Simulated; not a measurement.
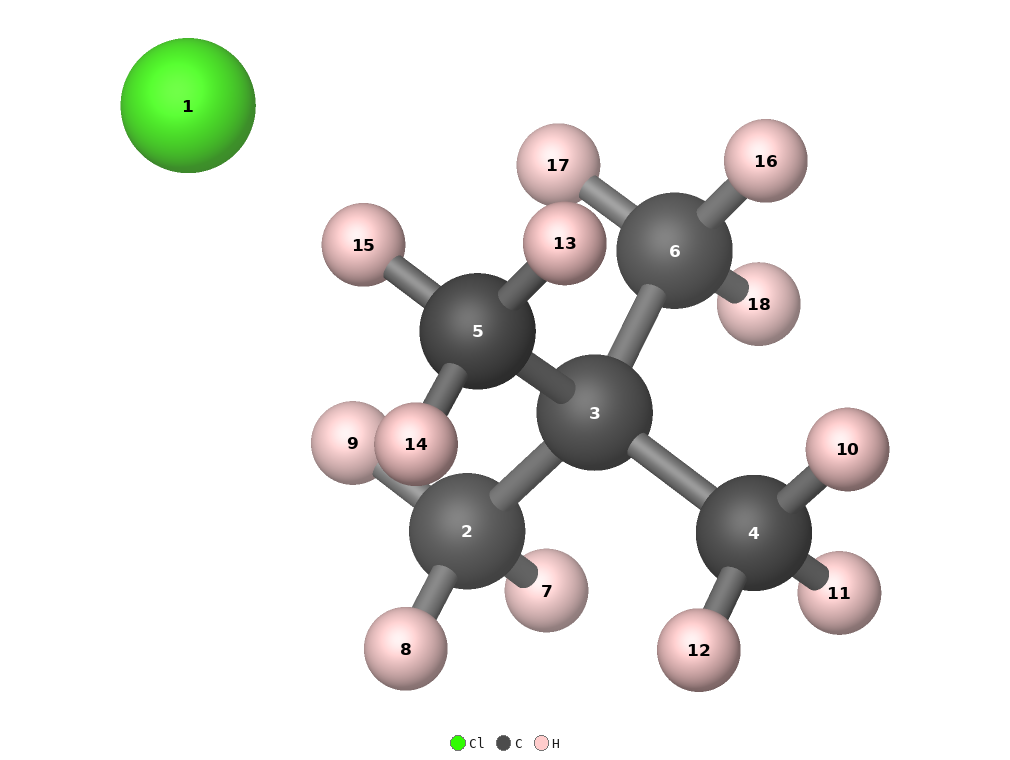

The atoms are numbered. Charge −1, singlet. The geometry was computed by an optimisation with PBE-D4/def2-SVPD. No frequency run is at hand to confirm it as a minimum.

Give these bond angles: C2–C3–C4, C2–C3–C5, C3–C4–H10, C3–C2–H9, C3–C2–H7.

```csv
angle,degrees
C2–C3–C4,110.1
C2–C3–C5,108.8
C3–C4–H10,111.1
C3–C2–H9,109.4
C3–C2–H7,110.8
```

Timing: the calculation behind this (18 atoms in its input) took 40 s of wall time on one NVIDIA H100 GPU, with 2 threads of AMD EPYC 7R13. The host and GPU were shared, so the time is rough. The program was a development build.
